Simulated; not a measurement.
# Single-point calculation of GdSe

The run: single-point calculation of GdSe (R3m, 4 atoms in the cell). Method and program: DFT PBE, scalar-relativistic, plane waves, PAW.

The structure was built on a prototype by a generator; it need not be a known phase. The run did not end well.

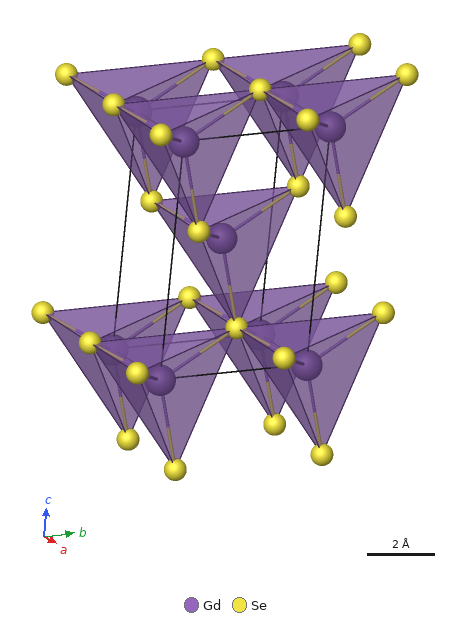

Fig. 1: The structure (polyhedral view of the reduced cell, seen slightly off an axis; polyhedra are completed across the faces of the cell). An atom can appear more than once, as a periodic image.

**The input**
```yaml
crystal:
  lattice:
    - [0.0, 3.2318315684, 3.2318315684]
    - [3.2318315684, 0.0, 3.2318315684]
    - [6.597867412, 6.597867412, -0.1342042752]
  atoms:
    - { symbol: Gd, position: [0.0026049337, 0.0026049337, -0.0039074005], spin: 7.48 }
    - { symbol: Se, position: [0.2473948956, 0.2473948956, 0.1289076566] }
    - { symbol: Gd, position: [0.0026038855, 0.0026038855, 0.4960941717], spin: -7.48 }
    - { symbol: Se, position: [0.2473962852, 0.2473962852, 0.6289055722] }
basis:
  ecutwfc: 420
  ecutrho_ratio: 4
kpoints:
  mp_grid: { grid: [10, 10, 5] }
  band_path:
    path:
      - [[0.0, 0.0, 0.0], [0.0, 0.0, 1.0], [0.50991584, 0.25495792, 1.50991584]]
      - [[0.74504208, 0.25495792, 1.0], [0.5, 0.5, 1.0], [0.0, 0.0, 0.0], [0.74504208, 0.37252104, 0.74504208]]
      - [[0.62747896, 0.25495792, 1.25495792], [0.5, 0.0, 1.0], [0.0, 0.0, 0.0]]
    npoints: 14
hamiltonian:
  xc: pbe
scf:
  occupations: { method: gaussian, width: 0.05 }
  lower_state_search: "off"
  n_extra_bands: 29
output:
  forces: true
  stress: true
  eigenvalues: true
  populations: true
  hubbard: { sites: [{ species: Gd, l: f }] }
  dos: { projected: true, de: 0.02, nscf_kmesh: { grid: [15, 15, 8] } }
  bader: true
  write_density: true
  write_potential: true
  elf: true
  volumetric_format: npy
magnetization:
  spin_polarized: true
checkpoint:
  read: start.run
  write: ck
  compress: false
  write_wavefunctions: false
  write_every: 100000
```

Command:
```bash
dft run input.yaml --threads 2 --pin off --max-ram 2662MiB --backend cpu --events-out ev --progress --plain --runs-dir out
```

**Log**
```
Gd: projections on atomic orbitals take those of the free atom [Kr 4d10] 4f7 5s2 5p6 5d1 6s2, of charge +0.00 (hamiltonian.pseudopotentials.projection_atoms); the dataset's partial waves leave at most 2.5e-4 of an orbital's norm unspanned inside its sphere
scf.n_extra_bands = 29 over 34 filled bands (N_el = 68.0): the run solves 63 bands
Engine: dft, aarch64-unknown-linux-gnu
Pseudopotentials: kind: paw
Pseudopotential: Gd, paw, valence charge 18, recommended cutoff 420 eV (normal), Gd.paw
Pseudopotential: Se, paw, valence charge 16, recommended cutoff 420 eV (normal), Se.paw
Functional definition: PBE
  parameter kappa = 0.804
  parameter beta = 0.06672455060314922
  exchange = pbe_x(kappa = kappa, mu = beta*pi^2/3)
  correlation = pbe_c(beta = beta)
Crystal: 4 atoms, lattice volume = 139.228 Å³
Basis set: ecut = 420 eV, 2773 PW (Γ), exchange–correlation on 64×64×128 points (8 copies of the dense FFT grid, shifted against one another)
Bands: 63, of which v1, the nominal top of the filled ones, is band 34 counted from 1 (33 counted from 0)
Symmetry: 6 space group operations
Space group: R3m (ITA 160), of the structure as read, at distance tolerance 5.2e-5 Å
Magnetic group: BNS 160.68 (UNI 1298), of the structure as read, at distance tolerance 5.2e-5 Å
k-points: 58 of 500 (time reversal used)
Non-local potential: Gd, projectors of the file, l = 0: 3, l = 1: 2, l = 2: 2, l = 3: 3
Non-local potential: Se, projectors of the file, l = 0: 2, l = 1: 2, l = 2: 3, l = 3: 1
PAW form: soft (Blöchl's): semilocal exchange-correlation on the pseudo side does not see the compensation charge
PAW one-centre angular grid: Gd, 590 points (default); XC on 64 Gauss nodes
PAW one-centre angular grid: Se, 590 points (default); XC on 64 Gauss nodes
Initial density: read from a saved state, or passed on in memory by an earlier SCF of this step, an earlier step, the calling program or the single point that the run made first
Stability of the state it starts from, as read at its close in the collinear treatment: not read negative (Ritz values of 1 − χ₀K, real part plus size of imaginary part, from 0.50 to 1.1, by its mixing steps under the symmetry group of the SCF that read it); its run was given moments
Starting moments: Σ|m| = 14.96 μB on 2 of 4 sites; this step starts from the density that it was given
Initial wavefunctions: pseudopotential atomic-orbital guess
Functional: x = pbe(κ = 0.804, μ = 0.2195149727645171), c = pbe(β = 0.06672455060314922)
the translation (0, 0, 0.5) carries every atom to within crystal.symmetry.tolerance of an atom of its element with the starting moment reversed, but both spin channels are solved: the run starts from a saved state that isn't shown to keep it, or this solve from the single point that its walk made first
iter 1 solved again at ethr=2.62e-8 eV; its pass at ethr=3.10e-3 eV (dr2=1.78e-5 eV) is discarded
SCF iter   1: F=—  HF=-29608.288512 eV  |F-HF|=—  |Δ(HF+E_count)|=         —  Δρ=2.63e-7 (↑2.63e-7 ↓1.11e-7)  dr2=1.32e-10  dr2_m=2.02e-11  M=-0.000 μB ∫|m|=14.286 μB  β_m=0.30  ethr=2.62e-8  ⟨swp⟩=3.7  Hψ=55053  notcnv=0
eigensolver tolerance schedule: the retry pair's looser diagonalisation over-reported the residual by 134593.69 of it (diagonalisation noise at an unbounded share of the residual, at the tolerance the schedule requests for it); recorded, not acted on — ethr = c·dr2/N_el stays at c = 1.0e-1
preconditioner: auto → Resta (q_TF=auto, 2.421 Å⁻¹)  ε∞=4.4  [insulator: Δε(μ)=0.067 eV  Ē_g=9.651 eV  σ=0.050 eV  W_gap=0.64  n_scr=28 (ndim 8)  ℏωp=17.8 eV  f_vac=0.073  D(μ)=3.29/eV (n_scr^D=22)  ε∞_Penn≈4.4]
spin=Collinear: Resta preconditioning applied to the charge; magnetization (m = ρ↑ − ρ↓) channel mixes plain (no charge-response kernel on spin).
SCF iter   2: F=-29608.288512 eV  HF=-29608.288512 eV  |F-HF|=2.06e-9  |Δ(HF+E_count)|=   3.01e-8  Δρ=7.66e-7 (↑7.66e-7 ↓5.19e-7)  dr2=1.93e-9  dr2_m=2.60e-10  M=0.000 μB ∫|m|=14.286 μB  ethr=1.00e-12  ⟨swp⟩=11.8  Hψ=41362  notcnv=0
SCF 1 converged in 2 iterations: F = -29608.288512 eV  dr2 = 1.93e-9
  greatest PAW one-centre occupation: 1.000 electrons in one spin orbital (limit 2), on the Se atom at site 3 (counted from 0), in its partial waves of l = 2
NSCF: frozen V_eff on 101 k-points
the translation (0, 0, 0.5) carries every atom to within crystal.symmetry.tolerance of an atom of its element with the starting moment reversed, but both spin channels are solved: the SCF whose density it solves on was not solved under it
NSCF: frozen V_eff on 488 k-points
the translation (0, 0, 0.5) carries every atom to within crystal.symmetry.tolerance of an atom of its element with the starting moment reversed, but both spin channels are solved: the SCF whose density it solves on was not solved under it
```

**Outcome**

- outcome: stopped at the time limit
- space group (tolerance 0.01 Å): R3m (160)
- hardware: 2 threads of Arm Neoverse V1, 24 GiB of memory available, shared host
- wall time: 8.4 min (CPU time 17 min)
- peak memory: 2.1 GiB

**What went wrong**

The run was cut off by its time limit, so the output is incomplete.
